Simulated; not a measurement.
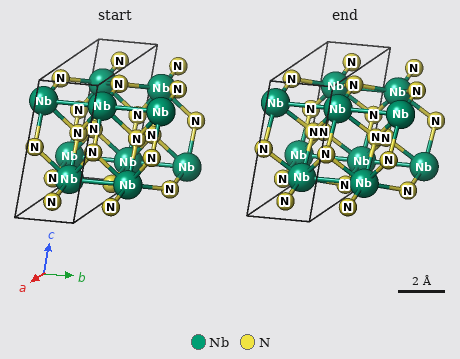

The structure of a crystal of NbN2 (a generated structure, set up in C2/m) (coarse preliminary run) before (left) and after (right) a relaxation, at one scale.

Style: ball-and-stick. Shown: the conventional cell (2 times the calculation's cell), repeated 1 × 2 × 1 with one cell outlined, slightly off an axis. Lengths and directions refer to the drawn axes.

Computed with DFT PBE, scalar-relativistic, plane waves, PAW. Settings: plane-wave cutoff 420 eV; k-point mesh 8 × 8 × 4; occupations gaussian; smearing width 0.1 eV; no spin polarisation; cell and atoms relaxed; force threshold 0.05 eV/Å; at most 80 steps.

### Describe what moved and what it gained.

The energy falls by 502 meV per atom in 8 accepted moves (11 points after the start). The largest force component goes from 4.2 to 0.021 eV/Å. The pressure goes from 15.91 to −0.06 GPa. The line search rejected the trial step at point 4 of the run. The SCF was repeated twice at an unchanged geometry on a basis and grid sized afresh for the cell, which shifted the energy by 2.3 meV per atom at most. The largest moves relative to the cell, 0.29 Å, are those of N atoms. By element the largest moves are N 0.29 Å, Nb 0.14 Å. The volume changes by +1.4 %, with a 7.578 → 7.314 Å (−3.5 %), b 2.747 → 2.932 Å (+6.7 %), c 6.309 → 6.172 Å (−2.2 %), β 119.4° → 118.7°. Near-neighbour distances that change, for instance: N–N 1.973 → 1.342 Å, Nb–Nb 2.455 → 2.667 Å, Nb–Nb 2.747 → 2.932 Å, N–Nb 2.159 → 2.282 Å. New bonds form, among them: N–N (1.97 → 1.34 Å). Among the angles between lasting bonds that change: Nb–N–Nb 115.0° → 102.7°, Nb–N–Nb 113.6° → 122.4°, Nb–N–Nb 132.8° → 127.8°. The space group stays C2/m (No. 12). The run took 44 s on 2 threads of Arm Neoverse V2, on a shared host, peak memory 0.41 GiB.
